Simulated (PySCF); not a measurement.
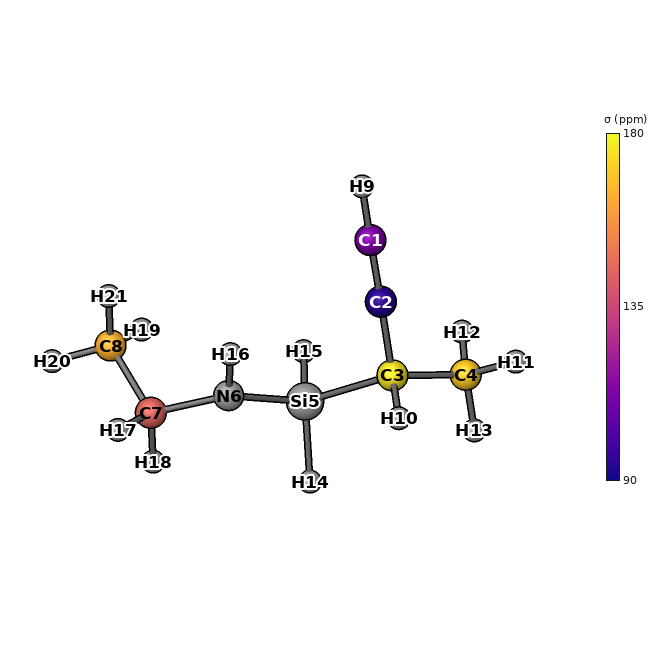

Atoms are coloured by their isotropic NMR shieldings (C only, the others grey). The computed structure is the end point of a GFN2-xTB optimisation. No frequency run is at hand to confirm it as a minimum. Level of theory: GIAO PBE0/pcSseg-1 NMR shielding, non-relativistic, gas phase (PySCF 2.14.0).

Q: Which C atom is the most shielded (lowest chemical shift)?

A: C3 (175.5 ppm).

Q: Which C atom is the least shielded (highest chemical shift)?

A: C2 (94.0 ppm).

Q: How wide is the range of C shifts?

A: 81.5 ppm.

Give the isotropic NMR shieldings of the C atoms atom by atom.

| atom | σ (ppm) |
| --- | --- |
| C1 | 112.3 |
| C2 | 94.0 |
| C3 | 175.5 |
| C4 | 170.1 |
| C7 | 144.6 |
| C8 | 164.9 |

The geometry is semi-empirical. Around Si such bond lengths and angles can be off by a tenth of an ångström or more and by several degrees, and values that hang on the shape move with them.

Timing: the PBE0/pcSseg-1 NMR shielding run behind this (21 atoms in its input) took 84 s of wall time on one thread of Arm Neoverse N1, with a peak memory of 1 GiB. The host was shared, so the time is rough.
